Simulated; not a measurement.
Input file:

```
basis:
  gaussian: {orbitals: def2-TZVPD}
crystal:
  periodic: [false, false, false]
  atoms:
    - {symbol: C, position_ang: [-0.279742, 1.595696, -0.681144]}
    - {symbol: Al, position_ang: [-0.321874, -0.198794, 0.487922]}
    - {symbol: F, position_ang: [-1.158626, 0.223394, 1.838057]}
    - {symbol: O, position_ang: [0.489513, -1.369279, -0.362695]}
    - {symbol: H, position_ang: [-0.857351, 2.178598, 0.061478]}
    - {symbol: H, position_ang: [-0.869825, 0.803653, -1.223002]}
    - {symbol: H, position_ang: [0.766437, 1.327494, -0.360487]}
    - {symbol: H, position_ang: [-0.037341, 2.256728, -1.542435]}
    - {symbol: H, position_ang: [0.702387, -2.305291, -0.204744]}
total_charge: 1
output: {forces: true, orbitals: {seedname: orbitals}}
hamiltonian: {xc: {name: PBE0}}
```

Launched as:

```sh
dft run input.yaml --threads 2 --pin off --max-ram 4350MiB --events-out events.jsonl --progress --plain --runs-dir runs
```

Geometry: PBE-D3(BJ)/def2-SVP.

Method: isolated molecule in a Gaussian basis; Kohn-Sham density functional theory, functional PBE0.

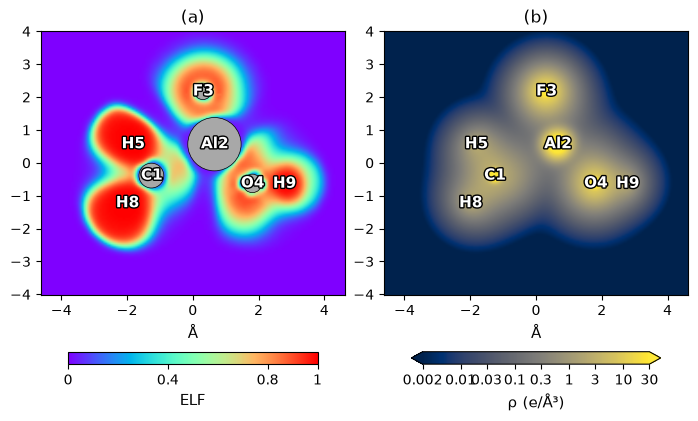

CH5AlFO (charge +1). (a) ELF; (b) total electron density on the plane of atoms Al2, C1 and H5. Grey discs cover the atomic cores in the ELF map.

Describe what can be read from this map.

Atoms in the plane: C, Al, F, O and H.
Al–F (1.64 Å): ρ is about 0.96 e/Å³ halfway; the ELF peaks at about 0.80 in the valence shell of F, 0.5 Å from its nucleus, and is about 0.35 at the midpoint.
Al–O (1.66 Å): ρ at the midpoint is about 0.98 e/Å³; the ELF peaks at about 0.85 in the valence shell of O, 0.6 Å from its nucleus, and is about 0.45 at the midpoint.
C–Al (2.14 Å): ρ is about 0.38 e/Å³ halfway; the ELF peaks at about 0.70 in the valence shell of C, 0.9 Å from its nucleus, and is about 0.60 at the midpoint.
O–H (0.97 Å): ρ is about 3.7 e/Å³ halfway; the ELF climbs to about 1 towards the hydrogen, as it does in any bond to H: a covalent bond by its length.
C–H (1.11 Å): ρ is about 2 e/Å³ halfway; the ELF climbs to about 1 towards the hydrogen (a covalent bond by its length).
The ELF also peaks beside O4 and F3, away from the bonds: lone-pair regions.

Time and hardware: the run behind this (9 atoms in its input) took 4.2 s on 2 threads of AMD EPYC 7R43 (Zen 3). The host was shared with other jobs. The program was a development build.
